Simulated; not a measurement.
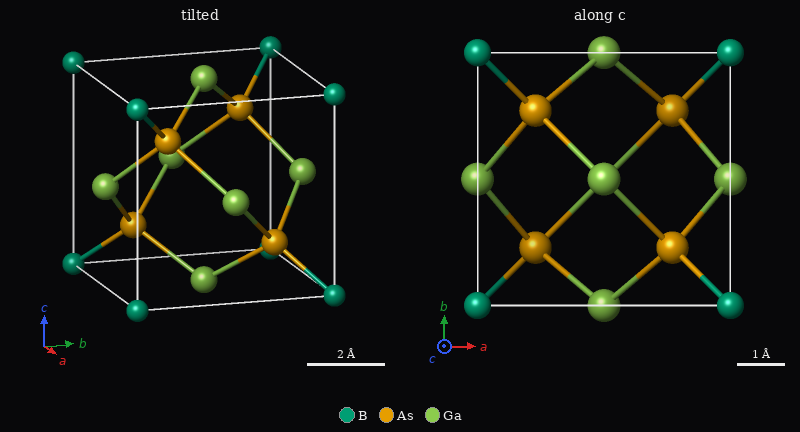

A ball-and-stick rendering, viewed slightly off an axis and along the c axis. Lines trace the edges of the conventional unit cell.

Ga$_{3}$BAs$_{4}$, space group P-43m (No. 215), a = 5.450 Å, b = 5.450 Å, c = 5.450 Å, α = 90.00°, β = 90.00°, γ = 90.00°. It goes back to a structure type filled with these elements by a generator (whether the compound takes this form wasn't checked). Earlier steps of the study, as a rule a relaxation of our own, may have changed the cell and positions, so they can lie some per cent off the listed ones. The program was used for an electronic-structure calculation on it.

This one geometry was computed with an electronic-structure code (DFT, plane waves, PAW) at five levels of theory: HSE06, PBE0, PBE, r2SCAN and PBE with spin-orbit coupling. It was relaxed beforehand with r2SCAN.

> Which level gives the highest pressure at this volume, and what does that say about its equilibrium volume?

Highest: PBE (2.7 GPa) and PBE with spin-orbit coupling (2.7 GPa), which points to the largest equilibrium volume. Lowest, with the smallest volume: HSE06 (0.3 GPa), PBE0 (0.1 GPa) and r2SCAN (0.0 GPa). Levels within 0.5 GPa of each other can't be told apart.

> How does the band gap change with the level of theory?

PBE with spin-orbit coupling: a gap of 0.48 eV, indirect; PBE: a gap of 0.59 eV, indirect; r2SCAN: a gap of 0.80 eV, indirect; HSE06: a gap of 1.20 eV, indirect; PBE0: a gap of 1.82 eV, indirect.

> Collect the results in a table.

| level | cutoff (eV) | k-mesh of the run's cell | gap (eV) | pressure (GPa) |
| --- | --- | --- | --- | --- |
| HSE06 | 420 | 4×4×4 | 1.20 | 0.3 |
| PBE0 | 420 | 4×4×4 | 1.82 | 0.1 |
| PBE | 420 | 6×6×6 | 0.59 | 2.7 |
| r2SCAN | 500 | 6×6×6 | 0.80 | 0.0 |
| PBE with spin-orbit coupling | 420 | 6×6×6 | 0.48 | 2.7 |

Gaps are taken on the k-mesh, the band path or extra points of each run.

Timing: 5 timed runs behind this (inputs of 8 atoms) took 4.9 to 70 s of wall time each (median 22 s), on 4 threads of Intel Xeon 6975P-C (Granite Rapids). Among them: r2SCAN single point, 4.9 s; PBE band structure, 5.5 s; PBE0 single point, 67 s; HSE06 single point, 70 s. Launch command: `dft run input.yaml --threads 4 --pin off --max-ram 6451MiB --backend cpu --events-out ev --progress --plain --runs-dir out`. The times give a sense of scale, and aren't a controlled comparison. The hosts were shared, and the program was a development build.
